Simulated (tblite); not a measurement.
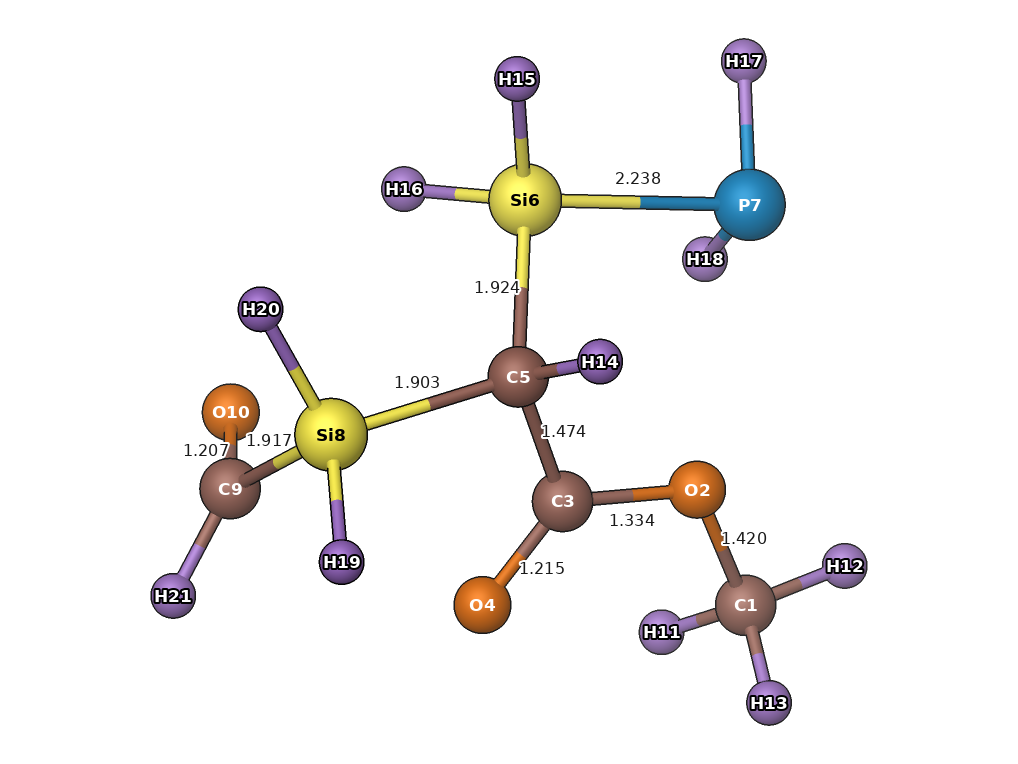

The numbers beside the sticks are distances in Å. Sticks don't show bond order. Computed geometry: GFN2-xTB optimisation. A GFN2-xTB frequency run at this geometry shows a minimum.

Assign a bond order to each marked bond.

Answer. C1–O2 single; O2–C3 single; C3–O4 double; C3–C5 single; C5–Si6 single; C5–Si8 single; Si6–P7 single; Si8–C9 single; C9–O10 double.

Give the structure as SMILES.

Answer. COC(=O)[C@@H]([SiH2]P)[SiH2]C=O

Time and hardware: the GFN2-xTB harmonic vibrations run behind this (21 atoms in its input) took 4.6 s on one thread of Intel Xeon at 2.5 GHz, with a peak memory of 0.18 GiB. The host was shared with other jobs, which can slow a run.
